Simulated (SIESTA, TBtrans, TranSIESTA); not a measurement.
# Mo chain with an N atom bridging one bond as built, then relaxed: current against bias, fitted and tested on a withheld row

System: Mo chain with an N atom bridging one bond as built, then relaxed, 12 Mo and 1 N in the cell. Cell as run: a = 9.000, b = 9.000, c = 27.200 Å, angles 90.0, 90.0, 90.0°, 13 atoms.

Method: LDA, numerical atomic orbitals (DZP), PseudoDojo norm-conserving files converted to PSML; open system by non-equilibrium Green functions (SIESTA 5.4.2, TranSIESTA 5.4.2 and TBtrans 5.4.2). No spin polarisation was allowed, although thin structures of Mo can carry moments.

Current through one cell, both spins, from the zero-bias transmission.

Results; the value marked ? is withheld:

```tsv
bias (V)	current (μA)
0	0.0
0.25	30.2
0.5	61.1
0.75	89.4
1	119.3
1.25	?
1.5	193.3
```

Fit the rows given and predict the current at bias = 1.25 V.

**Law.** With a transmission fixed at zero bias and a window split evenly, the current is odd in the bias: the first term is the conductance and the next ones follow the change of the transmission across the window. In symbols, I = c1 V + c3 V³ + c5 V⁵, with current in μA.

**Fit.** Least squares on 5 rows gives c1 = 123.064, c3 = -8.9988 and c5 = 5.1463.

```tsv
bias (V)	computed	fit	computed − fit
0.25	30.2	30.63	-0.43
0.5	61.1	60.57	0.53
0.75	89.4	89.72	-0.32
1	119.3	119.21	0.09
1.5	193.3	193.30	0.00
```

In this fit the linear term is a conductance of 1.59 G₀ (G₀ = 77.48 μS).

**Prediction.** At bias = 1.25 V the law predicts 151.96 μA. The computed value is 153.5 μA, 1.54 above the prediction (1.0 % of it). The row lies between fitted rows, so this is an interpolation. The miss is 4.5 times the rms residual of the fit, 0.34.

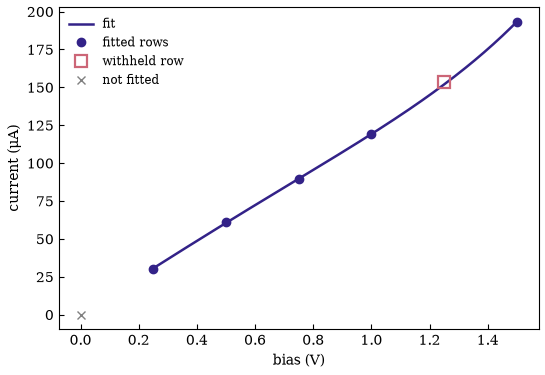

The rows, the fitted law and the withheld row.

Wall times in the study that this comes from, which may hold more runs than are used here (TBtrans, transmission, LDA, Mo12N, 13 atoms, k-mesh 1×1×2, basis DZP, transverse mesh 1×1): 6 runs, 2.9 to 3 s each, on 4 MPI ranks of Arm Neoverse V1, shared host.

Each time is that of one step. Some steps read the files of earlier runs, which need not all be listed here.

[Logs are printed without paths, hosts, clocks, repeated set-up lines and the standing remarks that a program may print on its own settings, such as how far it seeks lower states.]

[Hosts, paths, dates, database ids (printed as entryN), source tags and the programs' standing remarks are cut or masked in the printed files.]
